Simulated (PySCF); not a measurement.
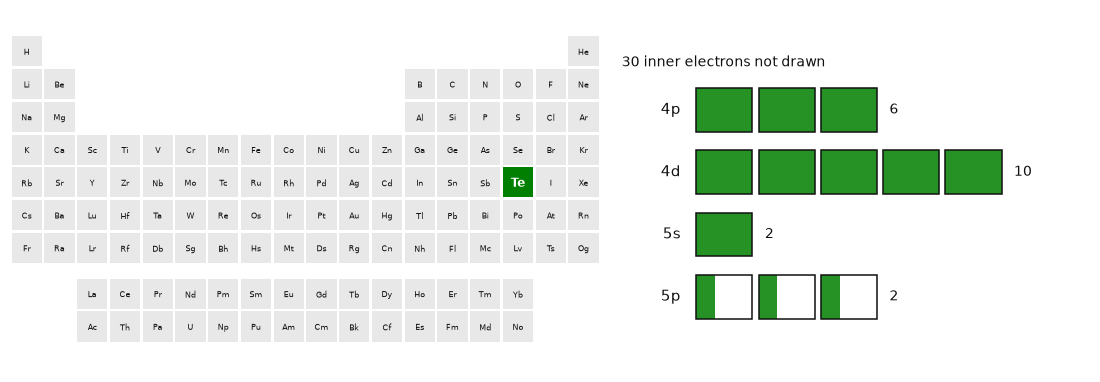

Figure 1. Left, the place of tellurium in the periodic table; right, the outer shells of the nominal configuration: a box for each of the 2l + 1 orbitals, shaded by the share of the shell that is filled, with the electron count at the right.

Atomic calculation, with input and output: Te²⁺

System: Te²⁺, configuration 1s2 2s2 2p6 3s2 3p6 3d10 4s2 4p6 4d10 5s2 5p2, multiplicity 3.
Method: unrestricted CCSD(T), jorge-DZP-DKH, non-relativistic, point nucleus (PySCF).

### Input file
```python
from pyscf import gto, scf, dft, mp, cc
import basis_set_exchange as bse
mol = gto.M(atom="Te 0 0 0", charge=2, spin=2, symmetry="D2h",
            basis=gto.basis.parse(bse.get_basis("jorge-DZP-DKH", elements=["Te"], fmt="nwchem", header=False)))
mf = scf.UHF(mol)
mf.irrep_nelec = {'Ag': (9, 9), 'B1g': (2, 2), 'B2g': (2, 2), 'B3g': (2, 2), 'B1u': (4, 3), 'B2u': (4, 3), 'B3u': (3, 3)}
mf.kernel()
mycc = cc.CCSD(mf, frozen=23).run()
mycc.ccsd_t()
```

The script is an equivalent of what the driver set up; the driver started from orbitals of its own, so the log can be shorter than this script's would be, and it computed the properties (radii, ⟨L²⟩, response) afterwards. It held the occupations shell by shell, which the script's counts by irreducible representation don't always enforce.

The run was one of a batch that the task file lists, launched with:
```bash
OMP_NUM_THREADS=1 python <driver script> TASK.json OUT
```

### Log (extracts)
```
CC2 = 0
CCSD nocc = (np.int64(3), np.int64(1)), nmo = (25, 25)
frozen orbitals [[0, 1, 2, 3, 4, 5, 6, 7, 8, 9, 10, 11, 12, 13, 14, 15, 16, 17, 18, 19, 20, 21, 22], [0, 1, 2, 3, 4, 5, 6, 7, 8, 9, 10, 11, 12, 13, 14, 15, 16, 17, 18, 19, 20, 21, 22]]
max_cycle = 100
direct = 0
conv_tol = 1e-08
conv_tol_normt = 1e-06
diis_space = 8
diis_start_cycle = 0
Init t2, MP2 energy = -0.021177315064098
Init E_corr(UCCSD) = -0.0211773150671754
cycle = 1  E_corr(UCCSD) = -0.0264290643789729  dE = -0.00525174931  norm(t1,t2) = 0.0295419
cycle = 2  E_corr(UCCSD) = -0.0279239863767886  dE = -0.001494922  norm(t1,t2) = 0.0109213
cycle = 3  E_corr(UCCSD) = -0.0287391640679025  dE = -0.000815177691  norm(t1,t2) = 0.00446837
cycle = 4  E_corr(UCCSD) = -0.028716273528217  dE = 2.28905397e-05  norm(t1,t2) = 0.000339473
cycle = 5  E_corr(UCCSD) = -0.0287169287773004  dE = -6.55249083e-07  norm(t1,t2) = 1.85357e-05
cycle = 6  E_corr(UCCSD) = -0.0287166670127576  dE = 2.61764543e-07  norm(t1,t2) = 1.76573e-06
cycle = 7  E_corr(UCCSD) = -0.0287167317498081  dE = -6.47370506e-08  norm(t1,t2) = 3.21221e-07
cycle = 8  E_corr(UCCSD) = -0.0287167238389352  dE = 7.9108729e-09  norm(t1,t2) = 7.6969e-08
UCCSD converged
E(UCCSD) = -6541.263656078884  E_corr = -0.02871672383893524
UCCSD(T) correction = -0.000113220274649707
```

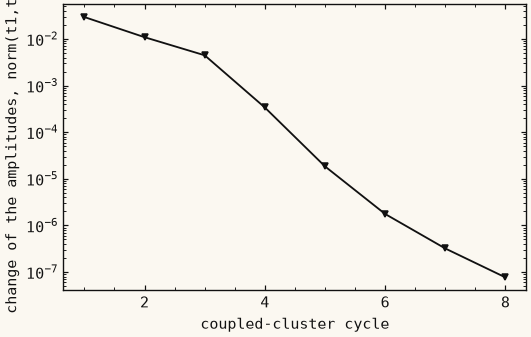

Figure 2. Convergence: change of the amplitudes, norm(t1,t2) against the coupled-cluster cycle. The residual falls at every step. It goes from 0.030 to 7.7×10⁻⁸ in 8 steps.

### What the run reported

- outcome: converged
- total energy: −6541.2638 hartree
- CCSD correlation: −0.028717 hartree
- (T) correction: −0.000113 hartree
- CCSD energy: −6541.2637 hartree
- T1 diagnostic: 0.002
- hardware: 1 thread of Arm Neoverse V1, 23 GiB of memory available, shared host

### What is odd here

One thing in this input was made odd on purpose: basis contracted for another Hamiltonian. The program ran to the end. Its numbers are those of this setting; this run alone doesn't show how far the oddity moves them. Relativity is left out, which matters for an atom this heavy.

The PySCF run behind this took 0.27 s of wall time on one thread of Arm Neoverse V1. The machine was shared, so the time is rough. Work shared with other runs, such as the integrals, isn't counted.
